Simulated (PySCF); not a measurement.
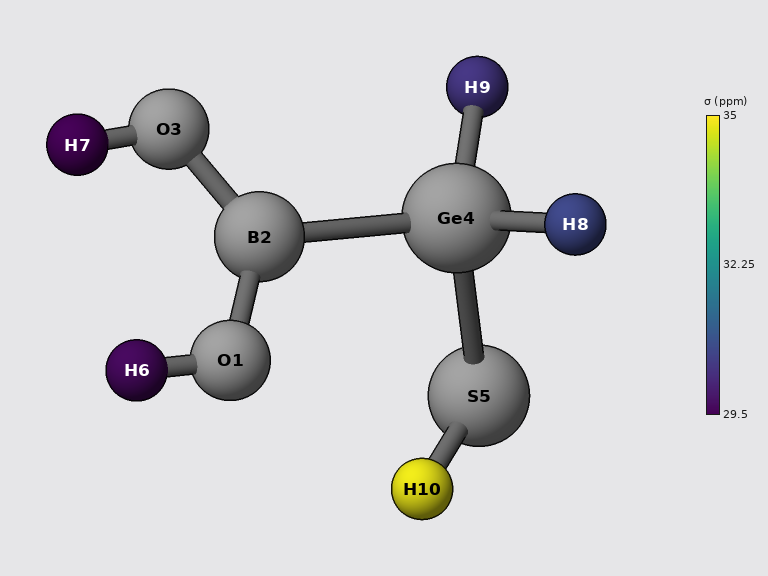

Atoms are coloured by their isotropic NMR shieldings (H only, the others grey). Computed geometry: PBE0-D3(BJ)/def2-SVP optimisation. No frequency run is at hand to confirm it as a minimum. Properties computed with GIAO PBE0/STO-3G NMR shielding, non-relativistic, gas phase (PySCF 2.14.0).

Give the isotropic NMR shieldings of the H atoms atom by atom.

| atom | σ (ppm) |
| --- | --- |
| H6 | 29.65 |
| H7 | 29.54 |
| H8 | 30.68 |
| H9 | 30.37 |
| H10 | 34.81 |

The PBE0/STO-3G NMR shielding run behind this (10 atoms in its input) took 3.7 s on one thread of Arm Neoverse V1, with a peak memory of 0.35 GiB. The host was shared with other jobs, which can slow a run.
